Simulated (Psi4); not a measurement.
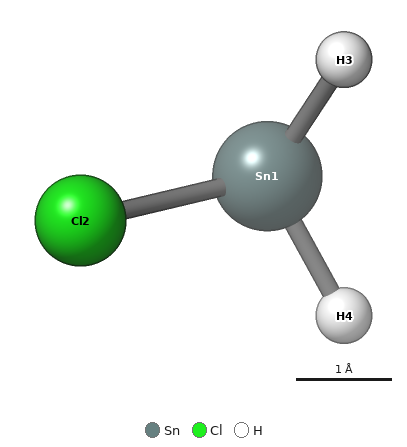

*The input geometry (ball-and-stick view, seen at a tilt; atoms are numbered from 1 in the order of the input). Sticks mark near contacts.*

Bond lengths as drawn: Cl–Sn 2.32 Å and H–Sn 1.70 Å.

Single-point calculation, with input and output: SnH₂Cl

- system: SnH₂Cl, multiplicity 2
- method: wB97X-D/def2-SVP, UKS, core potentials def2 (Psi4 1.11)

Input (job.inp):
```
memory 1600 MB

molecule m {
  0 2
  Sn     0.36358331    -0.19445282     0.07294343
  Cl    -0.47318742     2.44814019    -3.31439065
  H      1.13799307    -3.07326160    -1.10000958
  H      2.45853369     1.29691904     1.98307860
  units bohr
  symmetry c1
}

set basis def2-SVP
set reference uks

E, wfn = energy("wb97x-d", return_wfn=True)
```

Hardware: 1 thread of Intel Xeon (Granite Rapids), 32 GiB of memory available, shared host.

Launch command:
```bash
psi4 -n 1 job.inp job.out
```

The program's output:
```
Psi4 1.11 release

   => Loading Basis Set <=

    Name: DEF2-SVP
    Role: ORBITAL
    Keyword: BASIS

    !!!  WARNING: ECP capability is in beta. Please check occupations closely.  !!!

   => WB97X-D: Empirical Dispersion <=

    Chai and Head-Gordon Dispersion Correction

        s6 =       1.000000

         ---------------------------------------------------------
                                   SCF
                              UKS Reference
                        1 Threads,   1525 MiB Core
         ---------------------------------------------------------

  ==> Geometry <==

    Molecular point group: c1
    Full point group: C1

    Geometry (in Bohr), charge = 0, multiplicity = 2:

       Center              X                  Y                   Z               Mass
    ------------   -----------------  -----------------  -----------------  -----------------
         SN           0.168077336542    -0.580101114166     0.750275405822   119.902201630000
         CL          -0.668693393458     2.062491895834    -2.637058674178    34.968852682000
         H            0.942487096542    -3.458909894166    -0.422677604178     1.007825032230
         H            2.263027716542     0.911270745834     2.660410575822     1.007825032230

  Running in c1 symmetry.

  Rotational constants: A =      3.22595  B =      0.11363  C =      0.11113 [cm^-1]
  Rotational constants: A =  96711.40332  B =   3406.66144  C =   3331.67164 [MHz]
  Nuclear repulsion =  104.881231215001790

  Charge       = 0
  Multiplicity = 2
  Electrons    = 41
  Nalpha       = 21
  Nbeta        = 20

  ==> Algorithm <==

  SCF Algorithm Type is DF.
  DIIS enabled.
  MOM disabled.
  Fractional occupation disabled.
  Guess Type is SAD.
  Energy threshold   = 1.00e-06
  Density threshold  = 1.00e-06
  Integral threshold = 1.00e-12

  ==> Primary Basis <==

  Basis Set: DEF2-SVP
    Blend: DEF2-SVP
    Number of shells: 24
    Number of basis functions: 54
    Number of Cartesian functions: 57
    Spherical Harmonics?: true
    Max angular momentum: 2

  Core potential: DEF2-SVP
    Number of shells: 4
    Number of ECP primitives: 18
    Number of ECP core electrons: 28
    Max angular momentum: 3

  ==> DFT Potential <==

   => LibXC <=

    Version 7.1.2

   => Composite Functional: WB97X-D <=

    wB97X-D Hyb-GGA Exchange-Correlation Functional

    Deriv               =              1
    GGA                 =           TRUE
    Meta                =          FALSE

    Exchange Hybrid     =           TRUE
    MP2 Hybrid          =          FALSE

   => Exchange-Correlation Functionals <=

    1.0000   wB97X-D range-separated functional

   => Exact (HF) Exchange <=

    0.7780            HF,LR [omega = 0.2000]
    0.2220               HF

   => LibXC Density Thresholds  <==

    XC_HYB_GGA_XC_WB97X_D:  1.00E-14

   => Molecular Quadrature <=

    Radial Scheme          =       TREUTLER
    Pruning Scheme         =           NONE
    Nuclear Scheme         =       TREUTLER

    Blocking Scheme        =         OCTREE
    BS radius alpha        =              1
    Pruning alpha          =              1
    Radial Points          =             75
    Spherical Points       =            302
    Total Points           =          86044
    Total Blocks           =            704
    Max Points             =            255
    Max Functions          =             54
    Weights Tolerance      =       1.00E-15

   => Loading Basis Set <=

    Name: (DEF2-SVP AUX)
    Role: JKFIT
    Keyword: DF_BASIS_SCF

  ==> Integral Setup <==

  DFHelper Memory: AOs need 0.027 GiB; user supplied 1.004 GiB.
  SCF_SUBTYPE=INCORE selected. In-core MEM_DF algorithm will be used.
  Using in-core AOs.

  ==> MemDFJK: Density-Fitted J/K Matrices <==

    J tasked:                   Yes
    K tasked:                   Yes
    wK tasked:                  Yes
    Omega:                2.000E-01
    Memory [MiB]:              1028
    Algorithm:                 Core
    Schwarz Cutoff:           1E-12
    Mask sparsity (%):       0.6173
    Fitting Condition:        1E-10

   => Auxiliary Basis Set <=

  Basis Set: (DEF2-SVP AUX)
    Blend: DEF2-UNIVERSAL-JKFIT
    Number of shells: 96
    Number of basis functions: 382
    Number of Cartesian functions: 504
    Spherical Harmonics?: true
    Max angular momentum: 5

  Cached 100.0% of DFT collocation blocks in 0.114 [GiB].

  Minimum eigenvalue in the overlap matrix is 2.6657560388E-02.
  Reciprocal condition number of the overlap matrix is 7.2959597932E-03.
    Using symmetric orthogonalization.

  ==> Pre-Iterations <==

  SCF Guess: Superposition of Atomic Densities via on-the-fly atomic UHF (no occupation information).

   -------------------------
    Irrep   Nso     Nmo
   -------------------------
     A         54      54
   -------------------------
    Total      54      54
   -------------------------

  ==> Iterations <==

                           Total Energy        Delta E     RMS |[F,P]|

   @DF-UKS iter SAD:  -674.02024498198955   -6.74020e+02   0.00000e+00
   @DF-UKS iter   1:  -675.57646941360963   -1.55622e+00   4.81562e-03 DIIS/ADIIS
   @DF-UKS iter   2:  -675.60501440051553   -2.85450e-02   2.59654e-03 DIIS/ADIIS
   @DF-UKS iter   3:  -675.61329843303736   -8.28403e-03   3.38572e-04 DIIS/ADIIS
   @DF-UKS iter   4:  -675.61366191312527   -3.63480e-04   1.51162e-04 DIIS/ADIIS
   @DF-UKS iter   5:  -675.61376708559465   -1.05172e-04   4.46762e-05 DIIS
   @DF-UKS iter   6:  -675.61378766143639   -2.05758e-05   1.50069e-05 DIIS
   @DF-UKS iter   7:  -675.61379022233541   -2.56090e-06   5.69677e-06 DIIS
   @DF-UKS iter   8:  -675.61379061359878   -3.91263e-07   1.95958e-06 DIIS
   @DF-UKS iter   9:  -675.61379065181939   -3.82206e-08   6.04667e-07 DIIS
  Energy and wave function converged.

  ==> Post-Iterations <==

   Electrons on quadrature grid:
      Nalpha   =   20.9999980233 ; deviation = -1.977e-06
      Nbeta    =   19.9999987615 ; deviation = -1.239e-06
      Ntotal   =   40.9999967848 ; deviation = -3.215e-06

   @Spin Contamination Metric:   1.651804110E-03
   @S^2 Expected:                7.500000000E-01
   @S^2 Observed:                7.516518041E-01
   @S   Expected:                5.000000000E-01
   @S   Observed:                5.000000000E-01

    Orbital Energies [Eh]
    ---------------------

    Alpha Occupied:

       1A   -101.656630     2A     -9.564029     3A     -7.315825
       4A     -7.310073     5A     -7.308932     6A     -5.238549
       7A     -3.577575     8A     -3.575230     9A     -3.571300
      10A     -1.149741    11A     -1.144354    12A     -1.143414
      13A     -1.140293    14A     -1.139796    15A     -0.892512
      16A     -0.612133    17A     -0.449415    18A     -0.441426
      19A     -0.406027    20A     -0.385597    21A     -0.284004

    Alpha Virtual:

      22A      0.042049    23A      0.077040    24A      0.120717
      25A      0.207816    26A      0.271845    27A      0.283988
      28A      0.292087    29A      0.378561    30A      0.384971
      31A      0.454240    32A      0.509496    33A      0.516473
      34A      0.665334    35A      0.742859    36A      0.779647
      37A      0.883913    38A      0.889113    39A      0.901410
      40A      0.911191    41A      0.970772    42A      1.047465
      43A      1.048963    44A      1.330762    45A      1.508992
      46A      1.560900    47A      1.633313    48A      1.664891
      49A      1.866313    50A      2.001782    51A     14.682433
      52A     15.078794    53A     15.211764    54A     52.343862

    Beta Occupied:

       1A   -101.655873     2A     -9.563165     3A     -7.314496
       4A     -7.308377     5A     -7.308171     6A     -5.236007
       7A     -3.575469     8A     -3.571580     9A     -3.569954
      10A     -1.147221    11A     -1.141326    12A     -1.140449
      13A     -1.136740    14A     -1.136600    15A     -0.887587
      16A     -0.593726    17A     -0.438724    18A     -0.432294
      19A     -0.396334    20A     -0.380853

    Beta Virtual:

      21A     -0.068445    22A      0.046063    23A      0.082181
      24A      0.130230    25A      0.205850    26A      0.272159
      27A      0.286706    28A      0.296598    29A      0.385919
      30A      0.397756    31A      0.470581    32A      0.515779
      33A      0.519535    34A      0.671182    35A      0.747025
      36A      0.788792    37A      0.888626    38A      0.891153
      39A      0.907389    40A      0.916331    41A      0.974859
      42A      1.050241    43A      1.052147    44A      1.334040
      45A      1.520913    46A      1.571651    47A      1.644601
      48A      1.675740    49A      1.876175    50A      2.011022
      51A     14.688649    52A     15.079904    53A     15.213091
      54A     52.344226

    Final Occupation by Irrep:
              A
    DOCC [    20 ]
    SOCC [     1 ]
    NA   [    21 ]
    NB   [    20 ]

  @DF-UKS Final Energy:  -675.61379065181939

   => Energetics <=

    Nuclear Repulsion Energy =            104.8812312150017902
    One-Electron Energy =               -1222.0107869137400485
    Two-Electron Energy =                 475.0937215807664415
    DFT Exchange-Correlation Energy =     -33.5774049320272354
    Empirical Dispersion Energy =          -0.0005516018204728
    VV10 Nonlocal Energy =                  0.0000000000000000
    Total Energy =                       -675.6137906518193859

  UHF NO Occupations:
  HONO-2 :   19  A 1.9997694
  HONO-1 :   20  A 1.9996602
  HONO-0 :   21  A 1.0000000
  LUNO+0 :   22  A 0.0003398
  LUNO+1 :   23  A 0.0002306
  LUNO+2 :   24  A 0.0002175
  LUNO+3 :   25  A 0.0000171

Computation Completed

Properties will be evaluated at   0.000000,   0.000000,   0.000000 [a0]

Properties computed using the SCF density matrix

 Multipole Moments:

 ------------------------------------------------------------------------------------
     Multipole            Electronic (a.u.)      Nuclear  (a.u.)        Total (a.u.)
 ------------------------------------------------------------------------------------

 L = 1.  Multiply by 2.5417464519 to convert [e a0] to [Debye]
 Dipole X            :          4.6933196           -4.4645715            0.2287481
 Dipole Y            :        -20.2947357           19.7524986           -0.5422371
 Dipole Z            :         26.7569635          -26.0862056            0.6707580
 Magnitude           :                                                    0.8923357

 ------------------------------------------------------------------------------------

	total time  =          2 seconds =       0.03 minutes

    Psi4 run time: 0:00:02.45
```

Key numbers:

| quantity | value |
| --- | --- |
| outcome | converged |
| total energy | −675.613791 hartree |
| dispersion energy | −0.000552 hartree |
| basis functions | 54 |
| ⟨S²⟩ | 0.752 |
| dipole moment | 2.27 D |
| wall time | 3.3 s |
| peak memory | 0.35 GiB |
